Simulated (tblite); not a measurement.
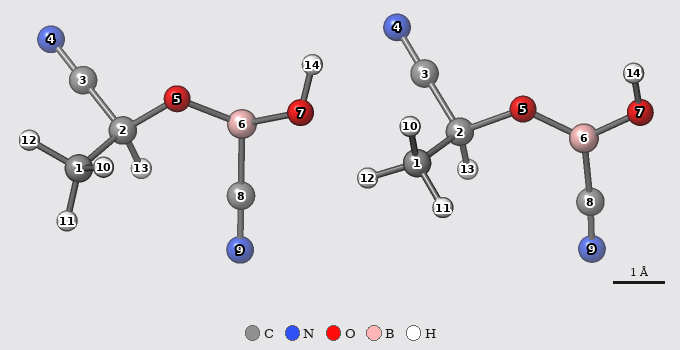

Two geometries of C₄H₅BN₂O₂, drawn at one scale. One is the start of a relaxation, the other its converged end. A ball-and-stick model, seen face on.

Computed with GFN2-xTB geometry optimisation, gas phase (tblite 0.8.0). 

**Which geometry has the lower energy?**

The right one is the relaxed one. After 126 geometry steps the energy has fallen by 33.9 kcal/mol. The largest move after the best rigid fit is that of H11, 1.07 Å. By element the largest moves are H 1.07 Å, N 0.41 Å, B 0.31 Å, O 0.27 Å, C 0.27 Å. Among the contacts that change: B6–O7 1.480 → 1.339 Å, O5–B6 1.462 → 1.355 Å, C1–H10 1.127 → 1.088 Å, C1–H12 1.122 → 1.087 Å. Bond angles that change, for instance: C2–O5–B6 111.5° → 125.1°, O5–B6–C8 116.4° → 121.8°, O7–B6–C8 113.5° → 118.6°. Groups turn about C1–C2 by about 65°. Cost: 1.2 s on 1 thread of Arm Neoverse N1, on a shared host.
